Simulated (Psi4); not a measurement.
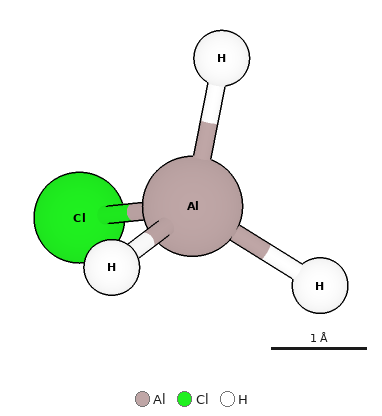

Fig. 1: The structure as given in the input (ball-and-stick view, seen at a tilt). Sticks mark near contacts. Bond lengths as drawn: Al–Cl 2.10 Å and Al–H 1.61 Å.

# Geometry relaxation, with input and output: AlH3Cl (charge −1) (part 1 of 2)

System: AlH3Cl, charge −1.
Method: MP2/6-31G, RHF (Psi4 1.11).

The geometry comes from this level: GFN2-xTB.

**The program's output**
```
gradient() will perform analytic gradient computation.
    SCF Algorithm Type (re)set to DF.

   => Loading Basis Set <=

    Name: 6-31G
    Role: ORBITAL
    Keyword: BASIS

         ---------------------------------------------------------
                                   SCF
                              RHF Reference
                        1 Threads,   1525 MiB Core
         ---------------------------------------------------------

  ==> Geometry <==

    Molecular point group: c1
    Full point group: C1

    Geometry (in Angstrom), charge = -1, multiplicity = 1:

       Center              X                  Y                   Z               Mass
    ------------   -----------------  -----------------  -----------------  -----------------
         AL           1.006257909727     0.001482656957    -0.763047936416    26.981538530000
         CL          -0.895805379974    -0.001322212558     0.679295767614    34.968852682000
         H            1.115480331646     1.520221984201    -1.393727939486     1.007825032230
         H            0.719092027885    -1.135237877623    -1.921351767846     1.007825032230
         H            2.307912365625    -0.378800602376     0.173674972074     1.007825032230

  Running in c1 symmetry.

  Rotational constants: A =      2.23444  B =      0.16844  C =      0.16844 [cm^-1]
  Rotational constants: A =  66986.93439  B =   5049.78306  C =   5049.72230 [MHz]
  Nuclear repulsion =   70.360593567415492

  Charge       = -1
  Multiplicity = 1
  Electrons    = 34
  Nalpha       = 17
  Nbeta        = 17

  ==> Algorithm <==

  SCF Algorithm Type is DF.
  DIIS enabled.
  MOM disabled.
  Fractional occupation disabled.
  Guess Type is SAD.
  Energy threshold   = 1.00e-10
  Density threshold  = 1.00e-10
  Integral threshold = 1.00e-12

  ==> Primary Basis <==

  Basis Set: 6-31G
    Blend: 6-31G
    Number of shells: 20
    Number of basis functions: 32
    Number of Cartesian functions: 32
    Spherical Harmonics?: false
    Max angular momentum: 1

   => Loading Basis Set <=

    Name: (6-31G AUX)
    Role: JKFIT
    Keyword: DF_BASIS_SCF

  ==> Integral Setup <==

  DFHelper Memory: AOs need 0.004 GiB; user supplied 1.118 GiB.
  SCF_SUBTYPE=INCORE selected. In-core MEM_DF algorithm will be used.
  Using in-core AOs.

  ==> MemDFJK: Density-Fitted J/K Matrices <==

    J tasked:                   Yes
    K tasked:                   Yes
    wK tasked:                   No
    Memory [MiB]:              1144
    Algorithm:                 Core
    Schwarz Cutoff:           1E-12
    Mask sparsity (%):       0.9766
    Fitting Condition:        1E-10

   => Auxiliary Basis Set <=

  Basis Set: (6-31G AUX)
    Blend: CC-PVDZ-JKFIT
    Number of shells: 99
    Number of basis functions: 335
    Number of Cartesian functions: 335
    Spherical Harmonics?: false
    Max angular momentum: 3

  Minimum eigenvalue in the overlap matrix is 3.7989956682E-02.
  Reciprocal condition number of the overlap matrix is 1.0964441338E-02.
    Using symmetric orthogonalization.

  ==> Pre-Iterations <==

  SCF Guess: Superposition of Atomic Densities via on-the-fly atomic UHF (no occupation information).

   -------------------------
    Irrep   Nso     Nmo
   -------------------------
     A         32      32
   -------------------------
    Total      32      32
   -------------------------

  ==> Iterations <==

                           Total Energy        Delta E     RMS |[F,P]|

   @DF-RHF iter SAD:  -702.30802143699691   -7.02308e+02   0.00000e+00
   @DF-RHF iter   1:  -703.16368672644239   -8.55665e-01   5.17362e-03 ADIIS/DIIS
   @DF-RHF iter   2:  -703.18240319824815   -1.87165e-02   1.73783e-03 ADIIS/DIIS
   @DF-RHF iter   3:  -703.18427528567054   -1.87209e-03   1.84272e-04 ADIIS/DIIS
   @DF-RHF iter   4:  -703.18433103380892   -5.57481e-05   3.38810e-05 DIIS
   @DF-RHF iter   5:  -703.18433368044452   -2.64664e-06   6.00245e-06 DIIS
   @DF-RHF iter   6:  -703.18433376254711   -8.21026e-08   1.18161e-06 DIIS
   @DF-RHF iter   7:  -703.18433376552014   -2.97302e-09   1.97701e-07 DIIS
   @DF-RHF iter   8:  -703.18433376559688   -7.67386e-11   2.03182e-08 DIIS
   @DF-RHF iter   9:  -703.18433376559756   -6.82121e-13   2.14813e-09 DIIS
   @DF-RHF iter  10:  -703.18433376559688    6.82121e-13   2.34984e-10 DIIS
   @DF-RHF iter  11:  -703.18433376559710   -2.27374e-13   2.57034e-11 DIIS
  Energy and wave function converged.

  ==> Post-Iterations <==

    Orbital Energies [Eh]
    ---------------------

    Doubly Occupied:

       1A   -104.580206     2A    -58.298159     3A    -10.317828
       4A     -7.786044     5A     -7.783930     6A     -7.783930
       7A     -4.720399     8A     -3.034466     9A     -3.033637
      10A     -3.033637    11A     -0.840001    12A     -0.389528
      13A     -0.257023    14A     -0.257009    15A     -0.256210
      16A     -0.213291    17A     -0.213285

    Virtual:

      18A      0.268490    19A      0.329147    20A      0.329158
      21A      0.380519    22A      0.432323    23A      0.517890
      24A      0.517917    25A      0.538174    26A      0.826010
      27A      0.877228    28A      0.877243    29A      1.043524
      30A      1.419738    31A      1.419746    32A      1.433475

    Final Occupation by Irrep:
              A
    DOCC [    17 ]
    NA   [    17 ]
    NB   [    17 ]

  @DF-RHF Final Energy:  -703.18433376559710

   => Energetics <=

    Nuclear Repulsion Energy =             70.3605935674154921
    One-Electron Energy =               -1121.4926858904668734
    Two-Electron Energy =                 347.9477585574543355
    Total Energy =                       -703.1843337655971027

Computation Completed

Properties will be evaluated at   0.000000,   0.000000,   0.000000 [a0]

Properties computed using the SCF density matrix

 Multipole Moments:

 ------------------------------------------------------------------------------------
     Multipole            Electronic (a.u.)      Nuclear  (a.u.)        Total (a.u.)
 ------------------------------------------------------------------------------------

 L = 1.  Multiply by 2.5417464519 to convert [e a0] to [Debye]
 Dipole X            :         -4.1028828            3.7702797           -0.3326031
 Dipole Y            :         -0.0061882            0.0056322           -0.0005560
 Dipole Z            :          3.1114623           -2.8591554            0.2523069
 Magnitude           :                                                    0.4174732

 ------------------------------------------------------------------------------------

	total time  =          0 seconds =       0.00 minutes

  //>>>>>>>>>>>>>>>>>>>>>>>>>>>>>>>>>>>//
  //               DFMP2               //
  //<<<<<<<<<<<<<<<<<<<<<<<<<<<<<<<<<<<//

   => Loading Basis Set <=

    Name: (6-31G AUX)
    Role: RIFIT
    Keyword: DF_BASIS_MP2

	 --------------------------------------------------------
	                          DF-MP2
	      2nd-Order Density-Fitted Moller-Plesset Theory
	              RMP2 Wavefunction,   1 Threads

	 --------------------------------------------------------

   => Auxiliary Basis Set <=

  Basis Set: (6-31G AUX)
    Blend: CC-PVDZ-RI
    Number of shells: 66
    Number of basis functions: 194
    Number of Cartesian functions: 225
    Spherical Harmonics?: true
    Max angular momentum: 3

	 --------------------------------------------------------
	                 NBF =    32, NAUX =   194
	 --------------------------------------------------------
	   CLASS    FOCC     OCC    AOCC    AVIR     VIR    FVIR
	   PAIRS      10      17       7      15      15       0
	 --------------------------------------------------------

  DFHelper Memory: AOs need 0.004 GiB; user supplied 1.118 GiB.
  SCF_SUBTYPE=INCORE selected. In-core MEM_DF algorithm will be used.
  Using in-core AOs.

         ------------------------------------------------------------
                                     CPHF
         ------------------------------------------------------------

  ==> Geometry <==

    Molecular point group: c1
    Full point group: C1

    Geometry (in Angstrom), charge = -1, multiplicity = 1:

       Center              X                  Y                   Z               Mass
    ------------   -----------------  -----------------  -----------------  -----------------
         AL           1.006257909727     0.001482656957    -0.763047936416    26.981538530000
         CL          -0.895805379974    -0.001322212558     0.679295767614    34.968852682000
         H            1.115480331646     1.520221984201    -1.393727939486     1.007825032230
         H            0.719092027885    -1.135237877623    -1.921351767846     1.007825032230
         H            2.307912365625    -0.378800602376     0.173674972074     1.007825032230

  Nuclear repulsion =   70.360593567415492
  Reference energy  = -703.184333765597103

  ==> Basis Set <==

  Basis Set: 6-31G
    Blend: 6-31G
    Number of shells: 20
    Number of basis functions: 32
    Number of Cartesian functions: 32
    Spherical Harmonics?: false
    Max angular momentum: 1

   Number of roots    =         1
   Preconditioning    =    JACOBI
   Convergence cutoff =     1E-06
   Maximum iterations =       100

  ==> MemDFJK: Density-Fitted J/K Matrices <==

    J tasked:                   Yes
    K tasked:                   Yes
    wK tasked:                   No
    Memory [MiB]:              1144
    Algorithm:                 Core
    Schwarz Cutoff:           1E-12
    Mask sparsity (%):       0.9766
    Fitting Condition:        1E-10

   => Auxiliary Basis Set <=

  Basis Set: (6-31G AUX)
    Blend: CC-PVDZ-JKFIT
    Number of shells: 99
    Number of basis functions: 335
    Number of Cartesian functions: 335
    Spherical Harmonics?: false
    Max angular momentum: 3

  ==> CPHF Iterations <==

  => Iterations <=

             Iter  Converged  Remaining    Residual
  CGR           1          0          1   8.646E-02
  CGR           2          0          1   7.514E-03
  CGR           3          0          1   1.506E-03
  CGR           4          0          1   2.286E-04
  CGR           5          0          1   3.940E-05
  CGR           6          0          1   3.022E-06
  CGR           7          1          0   3.587E-07

    CGRSolver converged.

  ==> DFCorrGrad: Density-Fitted Correlated Gradients <==

    Integrals threads:           1
    Memory [GiB]:            1.118
    Schwarz Cutoff:          0E+00
    Fitting Condition:       1E-10

   => Auxiliary Basis Set <=

  Basis Set: (6-31G AUX)
    Blend: CC-PVDZ-JKFIT
    Number of shells: 99
    Number of basis functions: 335
    Number of Cartesian functions: 335
    Spherical Harmonics?: false
    Max angular momentum: 3

	-----------------------------------------------------------
	 ==================> DF-MP2 Energies <====================
	-----------------------------------------------------------
	 Reference Energy          =    -703.1843337655971027 [Eh]
	 Singles Energy            =      -0.0000000000000000 [Eh]
	 Same-Spin Energy          =      -0.0131796273847614 [Eh]
	 Opposite-Spin Energy      =      -0.0734645198156165 [Eh]
	 Correlation Energy        =      -0.0866441472003779 [Eh]
	 Total Energy              =    -703.2709779127974343 [Eh]
	-----------------------------------------------------------
	 ================> DF-SCS-MP2 Energies <==================
	-----------------------------------------------------------
	 SCS Same-Spin Scale       =       0.3333333333333333 [-]
	 SCS Opposite-Spin Scale   =       1.2000000000000000 [-]
	 SCS Same-Spin Energy      =      -0.0043932091282538 [Eh]
	 SCS Opposite-Spin Energy  =      -0.0881574237787398 [Eh]
	 SCS Correlation Energy    =      -0.0925506329069936 [Eh]
	 SCS Total Energy          =    -703.2768843985040803 [Eh]
	-----------------------------------------------------------

  -Total Gradient:
     Atom            X                  Y                   Z
    ------   -----------------  -----------------  -----------------
       1        0.000135992876    -0.000001364511    -0.000100603414
       2        0.000178746047     0.000001627013    -0.000149417404
       3       -0.000052561004    -0.000306561693     0.000159713538
       4        0.000021868302     0.000226133508     0.000264118302
       5       -0.000284046224     0.000080165683    -0.000173811026

	total time  =          1 seconds =       0.02 minutes
```

**Standard output**
```
Step     Time          Energy          fmax
FIRE:    0 18:33:52   -19136.493679        3.772494
FIRE:    1 18:33:53   -19136.688330        2.575612
FIRE:    2 18:33:54   -19136.866621        1.164182
FIRE:    3 18:33:55   -19136.931872        0.690251
FIRE:    4 18:33:56   -19136.923651        1.013361
FIRE:    5 18:33:57   -19136.926913        0.984034
FIRE:    6 18:33:57   -19136.933050        0.925306
FIRE:    7 18:33:58   -19136.941315        0.837145
FIRE:    8 18:33:59   -19136.950671        0.719818
FIRE:    9 18:34:00   -19136.959888        0.574242
FIRE:   10 18:34:01   -19136.967692        0.402545
FIRE:   11 18:34:02   -19136.972957        0.209117
FIRE:   12 18:34:02   -19136.975009        0.116858
FIRE:   13 18:34:03   -19136.975043        0.115974
FIRE:   14 18:34:04   -19136.975112        0.114223
FIRE:   15 18:34:05   -19136.975211        0.111620
FIRE:   16 18:34:06   -19136.975339        0.108199
FIRE:   17 18:34:06   -19136.975492        0.103991
FIRE:   18 18:34:07   -19136.975665        0.099075
FIRE:   19 18:34:08   -19136.975854        0.093644
FIRE:   20 18:34:09   -19136.976074        0.086972
FIRE:   21 18:34:10   -19136.976323        0.078924
FIRE:   22 18:34:11   -19136.976595        0.069437
FIRE:   23 18:34:12   -19136.976879        0.058608
FIRE:   24 18:34:13   -19136.977158        0.046899
FIRE:   25 18:34:14   -19136.977415        0.049499
FIRE:   26 18:34:14   -19136.977631        0.053124
FIRE:   27 18:34:15   -19136.977797        0.051250
FIRE:   28 18:34:16   -19136.977909        0.041966
FIRE:   29 18:34:17   -19136.977963        0.032194
FIRE:   30 18:34:18   -19136.977967        0.031643
FIRE:   31 18:34:19   -19136.977977        0.030543
FIRE:   32 18:34:19   -19136.977990        0.028925
FIRE:   33 18:34:20   -19136.978006        0.026814
FIRE:   34 18:34:21   -19136.978024        0.024250
FIRE:   35 18:34:22   -19136.978042        0.021283
FIRE:   36 18:34:23   -19136.978060        0.017979
converged: True
Al     0.155670     0.000212    -0.118019
Cl    -1.746393    -0.002593     1.324325
H      0.264893     1.518951    -0.748699
H     -0.131495    -1.136509    -1.276322
H      1.457325    -0.380071     0.818704
```

**Trajectory as extended XYZ (Å, eV, eV/Å), 37 frames, from step=0 to step=36**
```
5
Properties=species:S:1:pos:R:3:forces:R:3 step=0 energy=-19136.49384
Al    0.1092   -0.0004   -0.0825    2.2903   0.0114  -1.7366
Cl   -1.5627   -0.0021    1.1843   -3.0051  -0.0049   2.2805
H     0.2261    1.4785   -0.7042    0.1468   0.5239  -0.3016
H    -0.1602   -1.1064   -1.2183    0.0102  -0.3965  -0.4859
H     1.3877   -0.3695    0.8207    0.5578  -0.1339   0.2435
5
Properties=species:S:1:pos:R:3:forces:R:3 step=1 energy=-19136.68849
Al    0.1386   -0.0003   -0.1048    1.3063   0.0083  -0.9915
Cl   -1.5862   -0.0022    1.2021   -2.0513  -0.0037   1.5575
H     0.2341    1.4837   -0.7122    0.1578   0.5188  -0.3081
H    -0.1535   -1.1104   -1.2281    0.0228  -0.3911  -0.4892
H     1.3998   -0.3709    0.8182    0.5644  -0.1322   0.2312
5
Properties=species:S:1:pos:R:3:forces:R:3 step=2 energy=-19136.86678
Al    0.1865   -0.0002   -0.1412    0.1745   0.0032  -0.1344
Cl   -1.6246   -0.0023    1.2312   -0.9266  -0.0022   0.7048
H     0.2495    1.4944   -0.7277    0.1694   0.4669  -0.2980
H    -0.1410   -1.1185   -1.2474    0.0486  -0.3495  -0.4587
H     1.4235   -0.3737    0.8138    0.5341  -0.1185   0.1863
5
Properties=species:S:1:pos:R:3:forces:R:3 step=3 energy=-19136.93203
Al    0.2385    0.0000   -0.1807   -0.5511  -0.0020   0.4156
Cl   -1.6670   -0.0024    1.2634   -0.1255  -0.0008   0.0973
H     0.2722    1.5110   -0.7510    0.1706   0.3171  -0.2448
H    -0.1226   -1.1311   -1.2765    0.0898  -0.2343  -0.3511
H     1.4593   -0.3779    0.8078    0.4162  -0.0800   0.0829
5
Properties=species:S:1:pos:R:3:forces:R:3 step=4 energy=-19136.92381
Al    0.2803    0.0002   -0.2125   -0.8079  -0.0047   0.6116
Cl   -1.7021   -0.0026    1.2901    0.3126   0.0001  -0.2353
H     0.3013    1.5321   -0.7808    0.1531   0.0729  -0.1433
H    -0.0989   -1.1469   -1.3136    0.1363  -0.0502  -0.1640
H     1.5049   -0.3833    0.7999    0.2060  -0.0180  -0.0690
5
Properties=species:S:1:pos:R:3:forces:R:3 step=5 energy=-19136.92707
Al    0.2787    0.0002   -0.2112   -0.7845  -0.0043   0.5940
Cl   -1.7009   -0.0026    1.2892    0.3036   0.0000  -0.2285
H     0.3021    1.5323   -0.7815    0.1496   0.0654  -0.1380
H    -0.0982   -1.1470   -1.3143    0.1346  -0.0449  -0.1563
H     1.5058   -0.3833    0.7994    0.1967  -0.0162  -0.0712
5
Properties=species:S:1:pos:R:3:forces:R:3 step=6 energy=-19136.93321
Al    0.2755    0.0002   -0.2088   -0.7377  -0.0037   0.5586
Cl   -1.6986   -0.0026    1.2874    0.2854   0.0000  -0.2147
H     0.3036    1.5327   -0.7828    0.1425   0.0509  -0.1274
H    -0.0967   -1.1472   -1.3157    0.1312  -0.0345  -0.1411
H     1.5076   -0.3834    0.7985    0.1786  -0.0127  -0.0754
5
Properties=species:S:1:pos:R:3:forces:R:3 step=7 energy=-19136.94147
Al    0.2708    0.0001   -0.2053   -0.6673  -0.0027   0.5054
Cl   -1.6952   -0.0025    1.2849    0.2574  -0.0001  -0.1935
H     0.3059    1.5331   -0.7847    0.1320   0.0301  -0.1119
H    -0.0945   -1.1476   -1.3177    0.1259  -0.0197  -0.1191
H     1.5102   -0.3835    0.7971    0.1521  -0.0077  -0.0810
5
Properties=species:S:1:pos:R:3:forces:R:3 step=8 energy=-19136.95083
Al    0.2648    0.0001   -0.2007   -0.5737  -0.0016   0.4347
Cl   -1.6908   -0.0025    1.2815    0.2187  -0.0001  -0.1642
H     0.3088    1.5337   -0.7871    0.1182   0.0042  -0.0921
H    -0.0917   -1.1479   -1.3203    0.1185  -0.0011  -0.0909
H     1.5135   -0.3836    0.7952    0.1184  -0.0014  -0.0875
5
Properties=species:S:1:pos:R:3:forces:R:3 step=9 energy=-19136.96004
Al    0.2576    0.0001   -0.1953   -0.4576  -0.0004   0.3469
Cl   -1.6856   -0.0025    1.2776    0.1688  -0.0003  -0.1263
H     0.3124    1.5342   -0.7900    0.1012  -0.0253  -0.0686
H    -0.0883   -1.1482   -1.3233    0.1089   0.0201  -0.0580
H     1.5174   -0.3837    0.7928    0.0788   0.0058  -0.0940
```

Cost: the Psi4 run behind this (5 atoms in its input) took 34 s (wall time) on one thread of Intel Xeon Platinum 8259CL (Skylake/Cascade Lake). The host was shared, so the time is rough.
